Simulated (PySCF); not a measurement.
# H$_{2}$: geometry relaxation

- system: H$_{2}$
- method: RKS PBE0-D4/def2-TZVP, density fitting (PySCF 2.14.0)

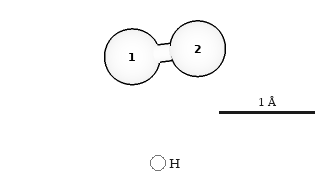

**Figure 1.** The starting structure (ball-and-stick view, seen at a tilt; atoms are numbered from 1 in the order of the input). Bond lengths as drawn: H–H 0.75 Å.

Key numbers:

```tsv
quantity	value
outcome	converged
total energy	−31.7908 eV
largest force (length of the vector) at the end	under 0.001 eV/Å
hardware	4 threads of Intel Xeon, 31 GiB of memory available, shared host
wall time	0.8 s (CPU time 1.5 s)
peak memory	0.17 GiB
```

Input:
```python
import json, numpy as np
from pyscf import gto, scf, dft, mp, cc
EV, BOHR = 27.211386245988, 0.529177210903
mol = gto.M(atom="""
H -0.103635 -1.973208 1.340572
H -0.209217 -2.329085 0.689668
""", basis="def2-tzvp", charge=0, spin=0, max_memory=7225, verbose=0)
def mean_field(mol, dm=None):
    mf = dft.RKS(mol, xc="pbe0").density_fit()
    mf.conv_tol = 1e-9; mf.grids.level = 4
    mf.kernel(dm0=dm)
    if not mf.converged: mf = mf.newton().run(mf.mo_coeff, mf.mo_occ)
    assert mf.converged
    return mf
def d4(mol):
    from pyscf.dispersion.dftd4 import DFTD4Dispersion
    real = gto.M(atom=[(mol.atom_pure_symbol(i), mol.atom_coord(i)) for i in range(2)], unit='B', charge=mol.charge, spin=None, basis='def2-svp', verbose=0)
    r = DFTD4Dispersion(real, xc="pbe0", atm=True).get_dispersion(grad=True); return r["energy"], r["gradient"]
def energy_and_gradient(mol, dm=None):
    mf = mean_field(mol, dm); e, g = d4(mol)
    return mf, (mf.e_tot + e) * EV, (mf.nuc_grad_method().kernel()[:2] + g) * EV / BOHR
out = {}
# rational-function steps on a BFGS-updated Hessian; the first Hessian (eV/A^2) comes from GFN2-xTB
H = np.load("h0.npy"); x = mol.atom_coords(unit="A").ravel(); dm = old = None; trust = 0.2; steps = []
for it in range(90):
    mol.set_geom_(x.reshape(-1, 3), unit="A"); mf, e, g = energy_and_gradient(mol, dm); g = g.ravel(); dm = mf.make_rdm1()
    print(f"relax step {it + 1}: E = {e:.6f} eV, largest force component {abs(g).max():.4f} eV/A", flush=True); steps.append([e, x.reshape(-1, 3).tolist(), (-g).reshape(-1, 3).tolist()])
    if abs(g).max() < 0.008: out['converged'] = True; break
    if old is not None:
        s, z = x - old[0], g - old[1]
        if s @ z > 1e-8: H = H + np.outer(z, z) / (s @ z) - np.outer(H @ s, H @ s) / (s @ H @ s)
        trust = max(0.03, trust / 2) if e > old[2] + 1e-4 else min(0.35, trust * 1.3)
    w, V = np.linalg.eigh(H); w = np.maximum(abs(w), 0.08); f = V.T @ g; M = np.diag(np.append(w, 0.0)); M[-1, :-1] = M[:-1, -1] = f
    dx = V @ (-f / (w - np.linalg.eigvalsh(M)[0])); big = np.linalg.norm(dx.reshape(-1, 3), axis=1).max(); dx *= min(1, trust / big)
    old = (x, g, e); x = x + dx
out.update(energy=e, forces=steps[-1][2], positions=steps[-1][1], steps=steps)
out['s2'] = mf.spin_square()[0]; out['nelec'] = mol.nelec
print(f"Total energy {out['energy']:.6f} eV, <S^2> {out['s2']:.4f}")
json.dump(out, open("out.json", "w"), default=float)
```

Launched with:
```bash
OMP_NUM_THREADS=4 python run.py
```

Output:
```
relax step 1: E = -31.790607 eV, largest force component 0.1017 eV/A
relax step 2: E = -31.790796 eV, largest force component 0.0140 eV/A
relax step 3: E = -31.790800 eV, largest force component 0.0001 eV/A
```

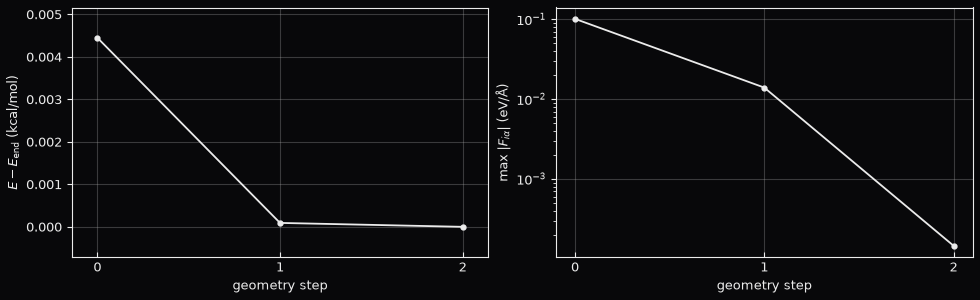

**Figure 2.** Progress of the relaxation, step by step (the first geometry is step 0 here and step 1 in the log). No atom moves by more than 0.005 Å after the best rigid fit. The energy falls by next to nothing (0.0 kcal/mol) in 2 geometry steps. Largest force component: 0.1 eV/Å at the start, 0.00015 eV/Å at the end.

```
Total energy -31.790800 eV, <S^2> 0.0000
```

Trajectory as extended XYZ (Å, eV, eV/Å), 3 frames, from step=1 to step=3:
```
2
Properties=species:S:1:pos:R:3:forces:R:3 step=1 energy=-31.79061
H    -0.1036   -1.9732    1.3406   -0.0165  -0.0556  -0.1017
H    -0.2092   -2.3291    0.6897    0.0165   0.0556   0.1017
2
Properties=species:S:1:pos:R:3:forces:R:3 step=2 energy=-31.79080
H    -0.1039   -1.9741    1.3390    0.0023   0.0076   0.0140
H    -0.2090   -2.3282    0.6913   -0.0023  -0.0076  -0.0140
2
Properties=species:S:1:pos:R:3:forces:R:3 step=3 energy=-31.79080
H    -0.1039   -1.9740    1.3391    0.0000  -0.0001  -0.0001
H    -0.2090   -2.3283    0.6911    0.0000   0.0001   0.0001
```
